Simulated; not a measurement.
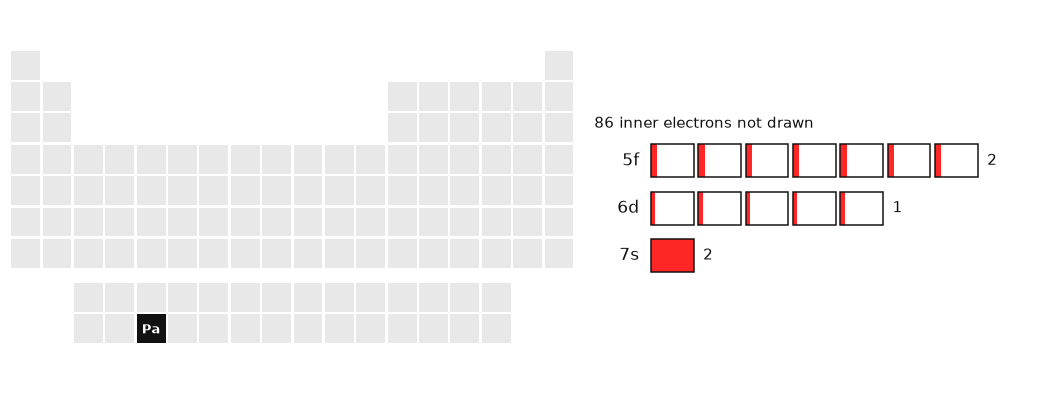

Figure 1. Left, the place of protactinium in the periodic table; right, the outer shells as the input fills them: a box for each of the 2l + 1 orbitals, shaded by the share of the shell that is filled, with the electron count at the right.

**Atomic calculation, with input and output: Pa**

System: a free Pa atom in the configuration [Rn] 5f2 6d1 7s2 (5f5/2: 2, 6d3/2: 1).
Method: Dirac Kohn-Sham, PBEsol, spin-unpolarised, spherical densities, finite nucleus (the in-house radial solver).

Input:
```
Z 91
configuration [Rn] 5f2 6d1 7s2
relativity Dirac
functional pbe_sol,pbe_sol
spin unpolarised
j_filling energy
nucleus finite rms 5.6995 fm
c 137.035999084
mesh_end 400
max_iterations 79
```

Energies in input and log are in hartree, lengths in bohr (the nuclear radius in fm).

Launched within a batch (the task file carries these settings):
```bash
python <driver script> task.json out
```

The program's output:
```
1s1/2   1   2.0000       -4137.69087436
2s1/2   1   2.0000        -769.61476503
2p1/2   1   2.0000        -742.63223823
2p3/2   1   4.0000        -609.48636618
3s1/2   1   2.0000        -193.49966184
3p1/2   1   2.0000        -181.06377966
3p3/2   1   4.0000        -150.48100167
3d3/2   1   4.0000        -130.41165305
3d5/2   1   6.0000        -124.16667223
4s1/2   1   2.0000         -48.89053901
4p1/2   1   2.0000         -43.27658522
4p3/2   1   4.0000         -35.34569780
4d3/2   1   4.0000         -26.30050632
4d5/2   1   6.0000         -24.83684092
4f5/2   1   6.0000         -12.95718125
4f7/2   1   8.0000         -12.57987350
5s1/2   1   2.0000         -10.74533978
5p1/2   1   2.0000          -8.58110041
5p3/2   1   4.0000          -6.73205981
5d3/2   1   4.0000          -3.55256752
5d5/2   1   6.0000          -3.28005086
5f5/2   1   2.0000          -0.08868018
5f7/2   1   0.0000          -0.06333558
6s1/2   1   2.0000          -1.65898460
6p1/2   1   2.0000          -1.04055164
6p3/2   1   4.0000          -0.74104972
6d3/2   1   1.0000          -0.09471687
6d5/2   1   0.0000          -0.07800367
7s1/2   1   2.0000          -0.15177946
Etot -27279.688508644267
Ekin 33168.10942743723
Encl -70189.90313670303
Eh 10204.195499100631
Exc -462.0902984791038
err 9.773295068157398e-10
it 15
```

What the run reported:

```tsv
quantity	value
outcome	converged
total energy	−27279.6885 hartree
kinetic energy	33168.1094 hartree
electron–nucleus energy	−70189.9031 hartree
Hartree energy	10204.1955 hartree
exchange–correlation energy	−462.090298 hartree
radius at density 0.001 e/bohr³	5.41 bohr
SCF iterations	15
hardware	1 thread of Intel Xeon, 163 GiB of memory available, shared host
```

What is odd here:

A numerical setting was moved from its usual value: mesh end rmax = 400. The program ran to the end, and its total energy equals that of the same run with the usual input (−27279.68851 hartree) within 10⁻⁵ hartree, so the oddity leaves no trace in it.

Cost: two timed runs behind this took 0.16 s of wall time each, on one thread of Intel Xeon 6975P-C. The machines were shared with other jobs.
